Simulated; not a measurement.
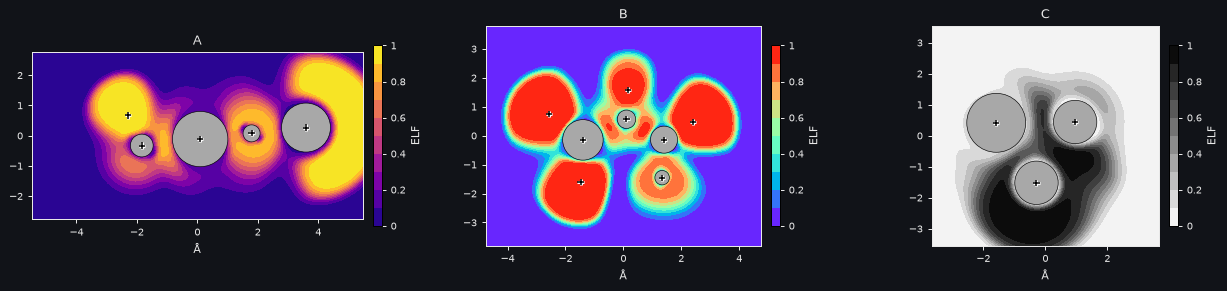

The electron localisation function of 3 systems, each on a plane through atoms (crosses mark nuclei in the plane; grey discs cover the cores).

Theory: isolated molecule in a Gaussian basis; Kohn-Sham density functional theory, functional PBE0.

System 1: ClCuHSi2 (charge +1), the plane of atoms Cu2, Si3 and Si4. Geometry: B3LYP-D3(BJ)/def2-SVP.

```xyz
5

Cl    0.0823    1.8640    1.1148
Cu   -0.7930   -0.5823   -1.6046
Si    0.4281   -0.0692    0.5678
Si   -1.3679   -1.5382    0.4408
H     1.8785   -0.3920    0.4912
```

System 2: BFH4NSi (SMILES FB[NH+]=[SiH2]) (charge +1), the molecular plane. Geometry: B3LYP-D3(BJ)/6-311G**.

```xyz
8

B    -2.2389   -0.0982   -0.9492
F    -3.0737   -0.5752   -0.0530
N    -0.8215   -0.0490   -0.5396
Si   -0.2053   -0.5357    0.9289
H    -2.5677    0.2736   -2.0175
H    -0.1817    0.3219   -1.2399
H     1.2404   -0.4028    1.1372
H    -1.1302   -1.0679    1.9312
```

System 3: CH3AlGaO (charge +1), the plane of atoms Ga3, C1 and H5. Geometry: B3LYP/6-31G*.

```yaml
atoms:
  - { symbol: C, position_ang: [0.7675, -0.4460, -0.1763] }
  - { symbol: Al, position_ang: [-1.9365, -4.7196, -2.2492] }
  - { symbol: Ga, position_ang: [-0.1985, -1.9632, -0.9122] }
  - { symbol: O, position_ang: [-1.0477, -3.3002, -1.5608] }
  - { symbol: H, position_ang: [0.4169, 0.4539, -0.6882] }
  - { symbol: H, position_ang: [1.8333, -0.6101, -0.3552] }
  - { symbol: H, position_ang: [0.5512, -0.3991, 0.8940] }
```

Which map belongs to which system?

Answer. Panel A is system 3, CH3AlGaO: the plane holds C, Al, Ga, O and H. Ga–O (1.71 Å): the ELF peaks at about 0.80 in the valence shell of O, 0.6 Å from its nucleus, and is about 0.25 at the midpoint. Panel B is system 2, BFH4NSi: the plane holds B, F, N, Si and H. B–F (1.31 Å): the ELF peaks at about 0.85 between the atoms, as expected for a polar covalent bond. Panel C is system 1, ClCuHSi2: the plane holds Cu and Si. Si–Si (2.32 Å): the ELF peaks at about 0.90 between the atoms (a covalent bond).

Timing: 3 timed runs behind this (inputs of 5 to 8 atoms) took 4.5 to 7.8 s of wall time each, on 2 threads of Arm Neoverse V2 or Intel Xeon Platinum 8259CL (Skylake/Cascade Lake). Launch command: `dft run input.yaml --threads 2 --pin off --max-ram 4350MiB --events-out events.jsonl --progress --plain --runs-dir runs`. The hosts were shared with other jobs. The program was a development build.
